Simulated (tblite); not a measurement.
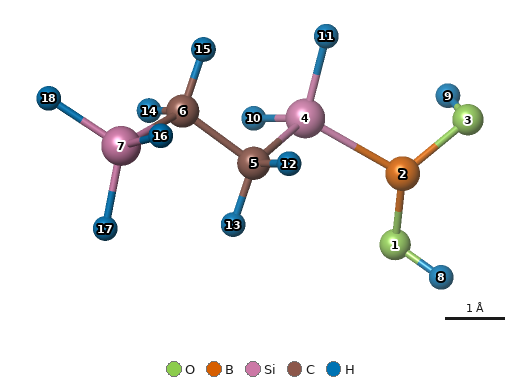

Figure 1. The starting structure (ball-and-stick view, seen at a tilt; atoms are numbered from 1 in the order of the input). Bond lengths as drawn: B–O 1.46 to 1.50 Å, B–Si 1.95 Å, C–C 1.52 Å, C–H 1.09 to 1.13 Å, C–Si 1.85 Å, H–O 0.99 to 1.00 Å and H–Si 1.45 to 1.49 Å.

## C2H11BO2Si2: geometry relaxation (part 1 of 4)

C2H11BO2Si2, SMILES OB(O)[SiH2]CC[SiH3], computed with GFN2-xTB geometry optimisation, gas phase (tblite 0.8.0).

It belongs to a series of runs on one base structure; here: H on Si replaced by B(OH)2.

### Output
```
step      E/eV     max force
  0    -617.99637    3.604
  1    -618.44970    2.409
  2    -618.69881    1.621
  3    -618.81640    1.168
  4    -619.00638    1.839
  5    -619.08090    1.141
  6    -619.19836    0.987
  7    -619.29163    1.172
  8    -619.39319    1.234
  9    -619.48642    1.111
 10    -619.58501    1.106
 11    -619.60549    1.592
 12    -619.66250    0.894
 13    -619.68327    0.715
 14    -619.70915    0.433
 15    -619.72931    0.627
 16    -619.73758    0.367
 17    -619.74985    0.391
 18    -619.75771    0.269
 19    -619.76125    0.223
 20    -619.76499    0.133
 21    -619.76787    0.129
 22    -619.76948    0.120
 23    -619.77057    0.110
 24    -619.77171    0.093
 25    -619.77303    0.095
 26    -619.77429    0.084
 27    -619.77521    0.077
 28    -619.77596    0.082
 29    -619.77685    0.096
 30    -619.77797    0.095
 31    -619.77911    0.077
 32    -619.77996    0.062
 33    -619.78054    0.059
 34    -619.78103    0.052
 35    -619.78152    0.058
 36    -619.78201    0.061
 37    -619.78248    0.054
 38    -619.78291    0.043
 39    -619.78327    0.038
 40    -619.78359    0.044
 41    -619.78393    0.046
 42    -619.78435    0.058
 43    -619.78488    0.059
 44    -619.78544    0.064
 45    -619.78594    0.067
 46    -619.78635    0.052
 47    -619.78673    0.053
 48    -619.78712    0.056
 49    -619.78759    0.065
 50    -619.78819    0.072
 51    -619.78896    0.066
 52    -619.78979    0.066
 53    -619.79052    0.064
 54    -619.79107    0.062
 55    -619.79147    0.053
 56    -619.79183    0.056
 57    -619.79218    0.050
 58    -619.79259    0.050
 59    -619.79309    0.063
 60    -619.79360    0.055
 61    -619.79400    0.047
 62    -619.79427    0.042
 63    -619.79452    0.047
 64    -619.79483    0.049
 65    -619.79516    0.053
 66    -619.79543    0.035
 67    -619.79558    0.026
 68    -619.79567    0.020
 69    -619.79573    0.023
 70    -619.79578    0.019
 71    -619.79582    0.019
 72    -619.79587    0.017
 73    -619.79594    0.019
 74    -619.79601    0.020
 75    -619.79606    0.016
 76    -619.79609    0.014
 77    -619.79612    0.014
 78    -619.79615    0.016
 79    -619.79621    0.020
 80    -619.79627    0.021
 81    -619.79631    0.013
 82    -619.79632    0.010
 83    -619.79633    0.008
```

### Trajectory as extended XYZ (Å, eV, eV/Å), 45 of the 84 frames kept, from step=0 to step=83
```
18
Properties=species:S:1:pos:R:3:forces:R:3 step=0 energy=-617.99637
O     3.2427    0.2060   -1.2371   -0.6700  -2.9090   1.0860
B     2.7064   -0.3833   -0.0167    2.8170   2.2440   0.1220
O     3.7357   -0.6175    1.0507   -1.0300   1.4160  -1.0940
Si    1.0432    0.3734    0.6619    0.9740  -0.7590   0.4350
C    -0.4429   -0.3079   -0.2043   -0.9630  -0.0540  -0.7960
C    -1.6459    0.3093    0.4894    0.8580   1.4550   0.7400
Si   -3.2624   -0.2246   -0.2350   -1.0340  -0.3330   0.2080
H     3.7723   -0.5072   -1.6635   -0.0870   1.2430   0.4340
H     3.9484    0.2977    1.3902   -0.1840  -1.7540  -0.5880
H     1.0816    1.8225    0.5139   -0.0740   0.3190   0.0810
H     0.9268    0.0015    2.0997   -0.0900   0.2820  -0.1290
H    -0.5394   -1.3899   -0.1074    0.2150  -0.0380  -0.2800
H    -0.4601   -0.0271   -1.2892    0.0090  -0.4170   0.7910
H    -1.4893    1.4246    0.3981   -0.5340  -0.8970   0.1400
H    -1.5612    0.1125    1.5784   -0.2310   0.0200  -0.5800
H    -3.5652   -1.6427    0.0553    0.1250   0.1870  -0.0700
H    -3.1724   -0.0257   -1.6646   -0.0900   0.0340  -0.3820
H    -4.3272    0.5847    0.3742   -0.0110  -0.0390  -0.1170
18
Properties=species:S:1:pos:R:3:forces:R:3 step=2 energy=-618.69881
O     3.2042    0.1118   -1.1980   -0.4030  -0.6520  -1.2050
B     2.7983   -0.2926   -0.0021   -0.6620   1.0890   1.0010
O     3.7019   -0.5884    1.0046    0.7140  -0.6140   0.0290
Si    1.0769    0.3444    0.6681    0.1600  -0.0380  -0.2750
C    -0.4662   -0.3070   -0.2163    0.2370   0.0250   0.5190
C    -1.6333    0.3439    0.5032   -0.4500  -0.5240  -0.2550
Si   -3.2876   -0.2307   -0.2267    0.1460   0.1700  -0.0590
H     3.7888   -0.4759   -1.6587    0.8590   0.2010  -0.1730
H     3.9480    0.2502    1.3775    0.2940  -0.0860   0.3280
H     1.0777    1.8305    0.5187   -0.1370  -0.1780   0.1740
H     0.9229    0.0126    2.0972   -0.0680   0.1610   0.0540
H    -0.5330   -1.3917   -0.1195   -0.0150   0.0030  -0.1860
H    -0.4615   -0.0414   -1.2681   -0.0750  -0.0870  -0.1170
H    -1.5078    1.4060    0.4036   -0.1740   0.5340   0.0490
H    -1.5685    0.1131    1.5632   -0.0730   0.0090   0.0770
H    -3.5607   -1.6383    0.0532    0.0450  -0.0710   0.0040
H    -3.1771   -0.0251   -1.6766   -0.1450  -0.0300   0.0370
H    -4.3316    0.5850    0.3707   -0.2540   0.0890  -0.0020
18
Properties=species:S:1:pos:R:3:forces:R:3 step=4 energy=-619.00638
O     3.1175   -0.0169   -1.2485    0.2660  -0.6390  -0.3660
B     2.8299   -0.1304    0.0630    0.6930  -0.7990  -1.5040
O     3.7438   -0.6139    0.9732    0.6730   0.1450  -0.1770
Si    1.1049    0.3290    0.6578   -1.0960   0.9310   0.5000
C    -0.4645   -0.3052   -0.1910    0.1510  -0.0780  -0.2540
C    -1.6553    0.3394    0.4963    0.1400   0.1760   0.0650
Si   -3.3000   -0.2229   -0.2271   -0.1110   0.0010  -0.1900
H     3.8883   -0.4426   -1.6740   -0.3250   0.4760   0.6160
H     3.9751    0.2009    1.4010    0.4640  -0.1110   0.8220
H     1.0612    1.8212    0.5384   -0.2560  -0.0640   0.1710
H     0.9139    0.0359    2.0986   -0.0180   0.0780  -0.0190
H    -0.5293   -1.3936   -0.1438   -0.0580  -0.0220   0.0990
H    -0.4684   -0.0606   -1.2564    0.0320   0.0590   0.0620
H    -1.5397    1.4266    0.4127   -0.1400  -0.1680   0.0220
H    -1.5822    0.1143    1.5576   -0.1630   0.0150   0.1150
H    -3.5531   -1.6400    0.0517    0.0190   0.0190  -0.0060
H    -3.1943   -0.0271   -1.6825   -0.1520  -0.0220   0.0950
H    -4.3567    0.5924    0.3670   -0.1190   0.0010  -0.0510
18
Properties=species:S:1:pos:R:3:forces:R:3 step=6 energy=-619.19836
O     3.1008   -0.0734   -1.2851   -0.2070  -0.1260  -0.0360
B     2.8541   -0.1289    0.0248   -0.2550  -0.6250  -0.1100
O     3.7895   -0.6097    0.9528    0.3330   0.7490  -0.5500
Si    1.0765    0.3644    0.6723    0.5440  -0.0610  -0.0430
C    -0.4588   -0.3075   -0.1920   -0.2080   0.0450  -0.0930
C    -1.6584    0.3396    0.4953    0.0580   0.0670   0.0870
Si   -3.3061   -0.2196   -0.2346   -0.1260  -0.0350   0.0820
H     3.9116   -0.4170   -1.6543    0.3560  -0.0430   0.0560
H     4.0048    0.1803    1.4485    0.1760  -0.4590   0.5070
H     1.0424    1.8194    0.5527   -0.2950   0.4830   0.1260
H     0.9100    0.0459    2.1003   -0.0490   0.0620   0.1140
H    -0.5312   -1.3951   -0.1450    0.0090  -0.0030   0.1270
H    -0.4686   -0.0618   -1.2536    0.0590   0.0800  -0.0360
H    -1.5544    1.4282    0.4159   -0.0870  -0.1700  -0.0050
H    -1.5941    0.1155    1.5620   -0.1540   0.0140  -0.0310
H    -3.5502   -1.6396    0.0511    0.0130   0.0630  -0.0180
H    -3.2069   -0.0287   -1.6802   -0.1290   0.0120  -0.0860
H    -4.3696    0.5943    0.3632   -0.0380  -0.0510  -0.0900
18
Properties=species:S:1:pos:R:3:forces:R:3 step=8 energy=-619.39319
O     3.0634   -0.1881   -1.3502    0.6300  -0.0990   0.1140
B     2.8765   -0.1503   -0.0283   -0.5550  -0.1530   0.9510
O     3.8876   -0.5511    0.8734    0.1360   1.0730  -0.5940
Si    1.0740    0.4056    0.6864    0.8650  -0.7250  -0.4780
C    -0.4611   -0.3055   -0.1922   -0.0600   0.1870   0.2630
C    -1.6663    0.3405    0.4968   -0.2150  -0.2040  -0.0300
Si   -3.3235   -0.2154   -0.2393    0.0370  -0.0130   0.1460
H     3.9734   -0.3752   -1.6196   -0.2720  -0.1330  -0.0630
H     4.0637    0.1096    1.5590   -0.3190  -0.7490  -0.2050
H     0.9903    1.8532    0.5861   -0.1830   0.5110   0.0760
H     0.8997    0.0688    2.1115    0.0060   0.0620   0.0790
H    -0.5327   -1.3965   -0.1401    0.0660   0.1460   0.1280
H    -0.4656   -0.0596   -1.2519    0.0340   0.0840  -0.0620
H    -1.5858    1.4235    0.4211    0.0360   0.0610  -0.0450
H    -1.6246    0.1182    1.5662   -0.0600  -0.0260  -0.0800
H    -3.5443   -1.6352    0.0487   -0.0300   0.0070  -0.0010
H    -3.2379   -0.0302   -1.6840   -0.1040   0.0310  -0.1250
H    -4.3956    0.5943    0.3504   -0.0130  -0.0600  -0.0740
18
Properties=species:S:1:pos:R:3:forces:R:3 step=9 energy=-619.48642
O     3.0657   -0.2274   -1.3678    0.3360  -0.0520   0.3010
B     2.8741   -0.1772   -0.0418   -0.3220   0.1710   1.0500
O     3.9301   -0.5015    0.8302    0.0750   0.8830  -0.4980
Si    1.0856    0.4112    0.6844    0.5640  -0.5230  -0.4370
C    -0.4628   -0.3009   -0.1898    0.0480   0.1670   0.2690
C    -1.6719    0.3384    0.4976   -0.2110  -0.1850  -0.0660
Si   -3.3294   -0.2146   -0.2387    0.0640  -0.0050   0.0270
H     3.9867   -0.3645   -1.6054   -0.0440  -0.2150  -0.1790
H     4.0801    0.0679    1.6006   -0.4610  -0.6890  -0.4300
H     0.9655    1.8788    0.6003   -0.0600   0.0930   0.0660
H     0.8963    0.0779    2.1176    0.0580   0.0790  -0.0400
H    -0.5323   -1.3940   -0.1331    0.0820   0.2080   0.0950
H    -0.4630   -0.0553   -1.2529    0.0050   0.0480   0.0430
H    -1.5960    1.4198    0.4217    0.0520   0.1300  -0.0430
H    -1.6378    0.1186    1.5670   -0.0160  -0.0480  -0.0620
H    -3.5431   -1.6331    0.0478   -0.0480  -0.0430   0.0100
H    -3.2520   -0.0301   -1.6875   -0.0940   0.0240  -0.0590
H    -4.4048    0.5924    0.3436   -0.0290  -0.0420  -0.0460
18
Properties=species:S:1:pos:R:3:forces:R:3 step=11 energy=-619.60549
O     3.0951   -0.2669   -1.3465   -1.5520   0.0450   0.3500
B     2.8603   -0.2133   -0.0150    0.5300   0.4250  -0.0780
O     3.9817   -0.3750    0.7512    0.2350  -0.1590  -0.9200
Si    1.1280    0.3898    0.6602   -0.7030   0.3940   0.2430
C    -0.4630   -0.2851   -0.1772    0.1870   0.0050  -0.0230
C    -1.6856    0.3326    0.4969    0.1080   0.1450  -0.0310
Si   -3.3343   -0.2165   -0.2376   -0.0290  -0.0300  -0.2480
H     3.9875   -0.3722   -1.5983    1.2440  -0.2960  -0.3050
H     4.0665   -0.0276    1.6166   -0.2470   0.0740   0.9100
H     0.9344    1.9130    0.6199    0.2200  -0.7090   0.0040
H     0.8980    0.0926    2.1197    0.1730   0.0790  -0.2880
H    -0.5261   -1.3770   -0.1152    0.0700   0.1210   0.0380
H    -0.4588   -0.0454   -1.2485   -0.0380  -0.0020   0.2140
H    -1.6030    1.4165    0.4192   -0.0140   0.0740   0.0060
H    -1.6542    0.1156    1.5640    0.0070  -0.0560   0.0320
H    -3.5457   -1.6330    0.0475   -0.0590  -0.0960   0.0160
H    -3.2741   -0.0281   -1.6951   -0.0740  -0.0050   0.0800
H    -4.4154    0.5861    0.3324   -0.0590  -0.0080   0.0020
18
Properties=species:S:1:pos:R:3:forces:R:3 step=13 energy=-619.68327
O     3.0694   -0.3045   -1.3518    0.5400   0.1060   0.0900
B     2.8811   -0.1784   -0.0124   -0.0050   0.1310  -0.2250
O     4.0064   -0.3597    0.7330    0.2540   0.1770  -0.2940
Si    1.1169    0.3986    0.6650   -0.1420   0.1790   0.0970
C    -0.4588   -0.2831   -0.1723   -0.0300   0.0240  -0.0400
C    -1.6882    0.3354    0.4951    0.0640   0.1050   0.0190
Si   -3.3391   -0.2160   -0.2441   -0.0170  -0.0500  -0.0610
H     4.0121   -0.3664   -1.5976   -0.6780  -0.1970   0.1150
H     4.0670   -0.0556    1.6295   -0.2210  -0.1140   0.3220
H     0.9319    1.8966    0.6272    0.1480  -0.3980  -0.0110
H     0.9009    0.1017    2.1130    0.1280   0.0250  -0.1100
H    -0.5229   -1.3730   -0.1166    0.0680   0.0520   0.0930
H    -0.4604   -0.0478   -1.2404    0.0040   0.0540   0.0800
H    -1.6119    1.4217    0.4212    0.0110   0.0110  -0.0010
H    -1.6600    0.1142    1.5636   -0.0120  -0.0300  -0.0220
H    -3.5458   -1.6354    0.0473   -0.0530  -0.0350  -0.0020
H    -3.2833   -0.0285   -1.6954   -0.0630   0.0080  -0.0250
H    -4.4239    0.5865    0.3299    0.0020  -0.0490  -0.0260
18
Properties=species:S:1:pos:R:3:forces:R:3 step=15 energy=-619.72931
O     3.0765   -0.3169   -1.3398   -0.2210   0.1310  -0.1830
B     2.8887   -0.1690   -0.0109    0.1120   0.1640  -0.1170
O     4.0488   -0.2888    0.6979   -0.0660   0.1910   0.5940
Si    1.1131    0.4056    0.6662    0.2240  -0.2170  -0.0430
C    -0.4572   -0.2743   -0.1670   -0.0750   0.0050   0.0090
C    -1.6897    0.3405    0.4942   -0.0660   0.0090   0.0100
Si   -3.3422   -0.2201   -0.2517    0.0270  -0.0200   0.0640
H     4.0001   -0.3874   -1.5938   -0.0390  -0.1860  -0.0090
H     4.0419   -0.1128    1.6438   -0.0510  -0.1360  -0.2820
H     0.9342    1.8703    0.6345    0.0930   0.0960  -0.0420
H     0.9141    0.1115    2.1013    0.0730  -0.0460   0.1390
H    -0.5139   -1.3610   -0.1031    0.0400  -0.0480   0.0620
H    -0.4596   -0.0404   -1.2305    0.0140   0.0540  -0.0740
H    -1.6153    1.4258    0.4207   -0.0070   0.0400   0.0220
H    -1.6677    0.1099    1.5614   -0.0160   0.0140  -0.0260
H    -3.5516   -1.6399    0.0472   -0.0290   0.0060  -0.0200
H    -3.2988   -0.0273   -1.6997   -0.0370   0.0010  -0.0750
H    -4.4301    0.5805    0.3234    0.0250  -0.0580  -0.0280
18
Properties=species:S:1:pos:R:3:forces:R:3 step=17 energy=-619.74985
O     3.0694   -0.3044   -1.3396   -0.2050   0.1030  -0.1460
B     2.8977   -0.1473   -0.0119    0.0390   0.0470  -0.0750
O     4.0520   -0.2659    0.7063   -0.0500   0.0250  -0.1420
Si    1.1213    0.3936    0.6644    0.0890  -0.0690   0.0060
C    -0.4598   -0.2714   -0.1650    0.0330  -0.0200  -0.0310
C    -1.6923    0.3442    0.4941    0.0070   0.0090  -0.0060
Si   -3.3406   -0.2233   -0.2519    0.0030   0.0000  -0.0470
H     3.9862   -0.4099   -1.5964    0.0810  -0.1420  -0.0770
H     4.0224   -0.1286    1.6430   -0.0330   0.0190   0.3890
H     0.9479    1.8582    0.6310    0.0710   0.1300  -0.0300
H     0.9252    0.1103    2.1027    0.0700  -0.0650   0.1260
H    -0.5080   -1.3591   -0.0958   -0.0180  -0.0250   0.0200
H    -0.4592   -0.0354   -1.2298    0.0100   0.0130  -0.0220
H    -1.6143    1.4304    0.4216   -0.0270  -0.0040   0.0280
H    -1.6683    0.1088    1.5588   -0.0280   0.0310   0.0240
H    -3.5561   -1.6421    0.0462   -0.0110   0.0030  -0.0210
H    -3.3036   -0.0268   -1.7045   -0.0280  -0.0180   0.0120
H    -4.4287    0.5750    0.3209   -0.0040  -0.0360  -0.0090
18
Properties=species:S:1:pos:R:3:forces:R:3 step=19 energy=-619.76125
O     3.0592   -0.2905   -1.3495    0.0370   0.0330  -0.0090
B     2.9073   -0.1299   -0.0201   -0.0840   0.0060   0.0430
O     4.0553   -0.2389    0.7130   -0.0610  -0.0390  -0.1760
Si    1.1303    0.3837    0.6649   -0.0380   0.1000   0.0540
C    -0.4596   -0.2697   -0.1647    0.0830  -0.0040   0.0180
C    -1.6935    0.3474    0.4937    0.0480  -0.0310  -0.0150
Si   -3.3393   -0.2260   -0.2554    0.0040   0.0100  -0.0470
H     3.9734   -0.4360   -1.6008    0.0380  -0.0720  -0.1380
H     4.0046   -0.1461    1.6572   -0.0400   0.0440   0.2150
H     0.9627    1.8540    0.6274    0.0580   0.0590  -0.0070
H     0.9394    0.1061    2.1102    0.0760  -0.0610   0.0360
H    -0.5042   -1.3582   -0.0877   -0.0530   0.0120  -0.0340
H    -0.4579   -0.0301   -1.2300    0.0150  -0.0360   0.0260
H    -1.6156    1.4340    0.4239   -0.0260  -0.0200   0.0170
H    -1.6713    0.1097    1.5581   -0.0260   0.0340   0.0200
H    -3.5606   -1.6439    0.0441    0.0070   0.0030  -0.0240
H    -3.3105   -0.0275   -1.7082   -0.0140  -0.0240   0.0180
H    -4.4285    0.5680    0.3178   -0.0240  -0.0150   0.0040
```

Time and hardware: the GFN2-xTB geometry optimisation behind this (18 atoms in its input) took 0.5 s of wall time on one thread of Intel Xeon 6975P-C, with a peak memory of 0.18 GiB. The host was shared, so the time is rough.
